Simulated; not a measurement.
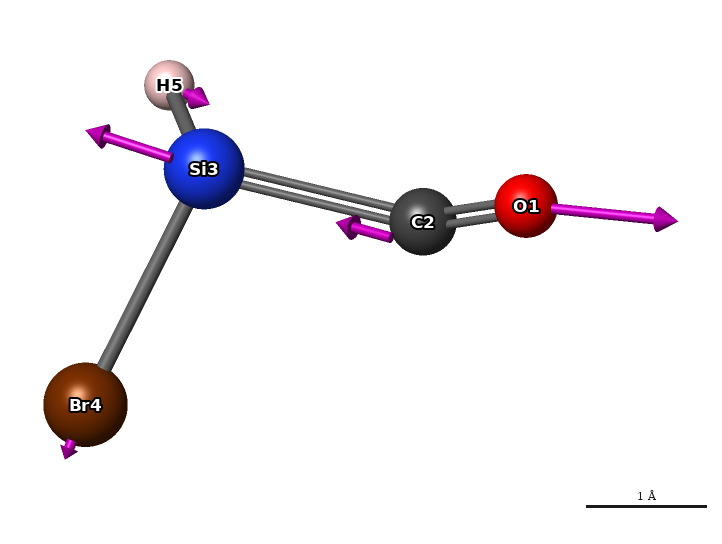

Arrows show the forces on the atoms, 0.4 Å of arrow for 1 eV/Å; forces under a tenth of the largest aren't drawn. Level of theory: RHF-CCSD(T) (frozen core)/def2-TZVPP.

Question: On which atom is the force largest, and how large is it?

Answer: On O1: 2.82 eV/Å.

Question: Which bond do the forces act along most?

Answer: O1–C2, now 1.131 Å: the forces push its atoms apart, so a first step downhill lengthens it.

List the force components in the frame of the picture (x right, y up, z towards the viewer), in eV/Å.

```tsv
atom	Fx	Fy	Fz
O1	2.62	−0.27	1.00
C2	−1.16	0.32	−0.69
Si3	−1.80	0.59	−0.65
Br4	−0.15	−0.41	−0.01
H5	0.49	−0.24	0.36
```

Run time: the CCSD(T)/def2-TZVPP run behind this (5 atoms in its input) took 97 s (wall time) on 4 threads (processor not recorded). The program was a development build.
